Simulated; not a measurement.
# In₂Te₂ bilayer from above and from the side

In₂Te₂ bilayer; a = 4.318 Å in the plane. This is the relaxed structure, by PBE with D3(BJ) dispersion.

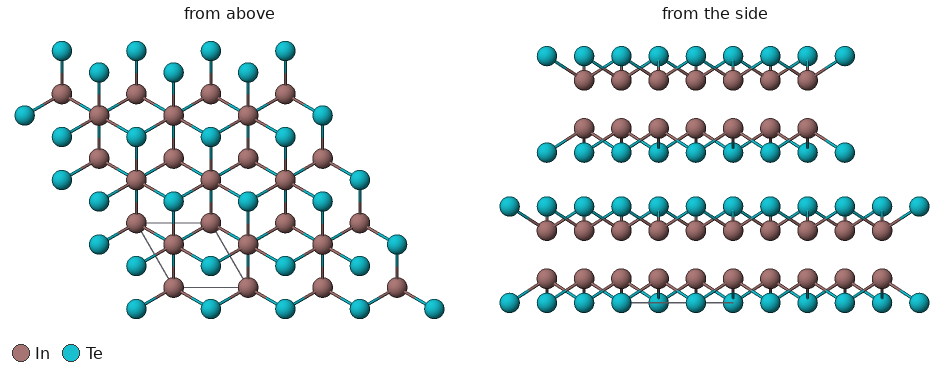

Four layers lie on one another. The gap between them, from the highest nuclei of one to the lowest of the next, measures 2.79 or 3.12 Å, and no bonds cross it. Atoms on its two sides lie straight above one another. Each In has three Te neighbours, 2.86 Å away.

Cost of the run (cell relaxation, PBE-D3(BJ), InTe, 8 atoms, k-mesh 12×12×1, cutoff 420 eV): 5.4 min of wall time on 4 threads of Arm Neoverse V1, shared host.
